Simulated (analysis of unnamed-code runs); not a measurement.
# B_C in SiC: formation energy and charge states

B on a C site (B_C) in SiC (F4̄3m), in a supercell of 54 atoms, by PBEsol in SIESTA. Formation energies are given with chemical potentials of the pure elements. For C that is the C-rich limit. Other conditions shift all charge states alike, by an amount that depends on the compounds of B too. Each straight piece belongs to one charge state, whose charge is the slope; dots mark the transition levels.

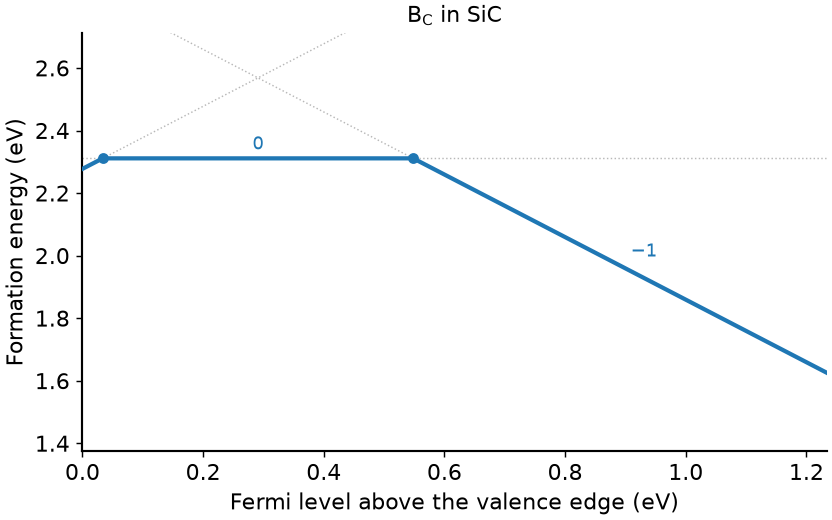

From the valence edge to the conduction edge the lowest charge state goes +1 → 0 → −1. The transition levels are ε(+1/0) = 0.03 eV and ε(0/−1) = 0.55 eV, counted from the valence edge. ε(+1/0) lies so close to a band edge that a cell of 54 atoms can't tell it from a shallow level.

| charge state | formation energy at the valence edge (eV) | at the conduction edge (eV) |
| --- | --- | --- |
| +1 | 2.28 | 3.51 |
| 0 | 2.31 | 2.31 |
| −1 | 2.86 | 1.63 |

Charge states from +1 to −1 were run. Charged states carry corrections for the periodic images and the potential's zero, of up to 0.28 eV. The gap of 1.23 eV is that of PBEsol, which is as a rule too small; with a hybrid functional levels can move by several tenths of an eV too. B is taken from the pure element. If one of its compounds is more stable under these conditions, the defect costs more, by the same amount in every charge state.

Values given without a source come from calculations.

Measured cost of this study's runs, whether or not they are used above, all on 1 thread of Intel Xeon 6975P-C (Granite Rapids), shared host:

| program | run | level | formula | atoms | charge | k-mesh | cutoff | basis | runs | wall time |
| --- | --- | --- | --- | --- | --- | --- | --- | --- | --- | --- |
| Quantum ESPRESSO's pw.x | SCF | PBEsol | SiC | 2 | 0 | 12×12×12 | 1115.7 eV | – | 1 | 40 s |
| Quantum ESPRESSO's pw.x and pp.x | SCF and post-processing | PBEsol | SiC | 54 | 0 | 2×2×2 | 1115.7 eV | – | 1 | 11 min |
| Quantum ESPRESSO's pw.x and pp.x | SCF and post-processing | PBEsol | Si27BC26 | 54 | -1 | 2×2×2 | 1115.7 eV | – | 1 | 20 min |
| Quantum ESPRESSO's pw.x and pp.x | SCF and post-processing | PBEsol | Si27BC26 | 54 | +1 | 2×2×2 | 1115.7 eV | – | 1 | 22 min |
| Quantum ESPRESSO's pw.x and pp.x | SCF and post-processing | PBEsol, spin-polarised | Si27BC26 | 54 | 0 | 2×2×2 | 1115.7 eV | – | 1 | 47 min |
| Quantum ESPRESSO's pw.x and pp.x | SCF and post-processing | PBEsol, spin-polarised | Si27BC26 | 54 | +1 | 2×2×2 | 1115.7 eV | – | 1 | 46 min |
